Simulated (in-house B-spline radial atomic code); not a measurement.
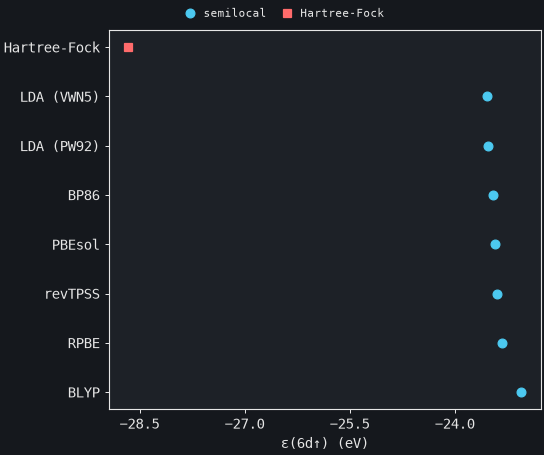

Sg²⁺ (Z = 106, 104 electrons); electrons: [Rn] 5f14 6d3 7s1 (high spin). All runs are non-relativistic, spin-polarised and spherical, computed with an in-house B-spline radial code. Hartree-Fock is the average over the configuration. The plot shows the eigenvalue (eV) of the 6d up orbital by 8 methods.

> Rank the methods.

The deepest is Hartree-Fock (−28.7) and the shallowest BLYP (−23.0), a spread of 5.61 eV. In order (eV): Hartree-Fock (−28.7), LDA (VWN5) (−23.5), LDA (PW92) (−23.5), BP86 (−23.5), PBEsol (−23.4), revTPSS (−23.4), RPBE (−23.3), BLYP (−23.0). On the whole, exact exchange removes self-interaction and deepens occupied levels.

Run times: 8 timed runs behind this took 0.26 to 0.52 s of wall time each (median 0.3 s), on one thread (processor not recorded).
